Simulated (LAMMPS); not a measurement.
# How 81B₂O₃–19MgO (mol %) glass is made in a simulation

137 atoms are held at 3000 K as a melt and then, over the shaded 135 ps, cooled to 300 K at 20 K/ps at fixed volume, with Guillot and Sator's pair potential (2007) with the boron terms of Wang and co-workers (2018) in LAMMPS; after 10 ps more at zero pressure the cell has 2.15 g/cm³. Dots are single snapshots, and so few atoms make the temperature jump about.

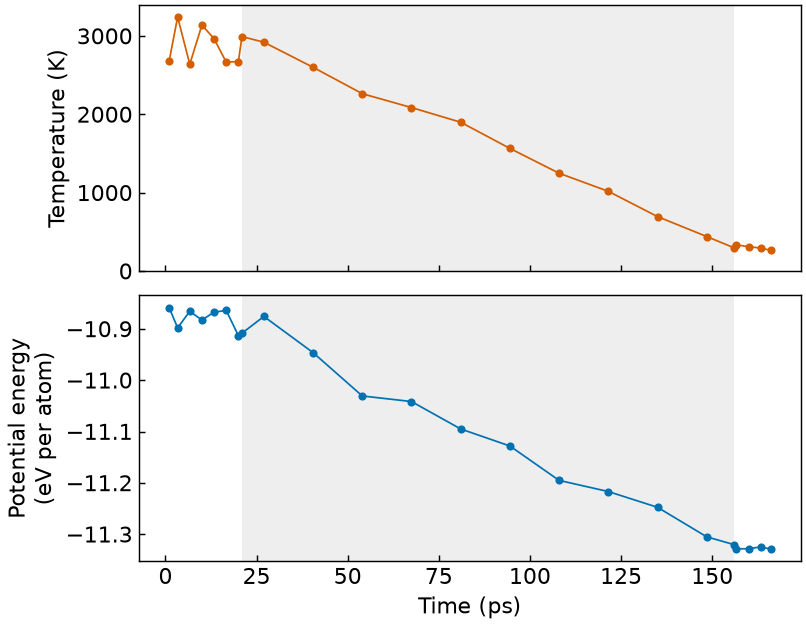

From the melt to the end the potential energy falls by 0.44 eV per atom. Atoms that swing about fixed places lose 3/2 k_B of it for each kelvin, 0.33 eV from the mean 2847 K of the melt to 292 K; the other 0.11 eV goes with the change of structure, and with the wider swings of a melt. 20 K/ps is 2 × 10¹³ K/s, far faster than a real melt is cooled.

Measured cost: 88 s on 1 thread of Intel Xeon Platinum 8559C (Emerald Rapids), shared host (LAMMPS, preparing the cell, Mg6B50O81, 137 atoms).
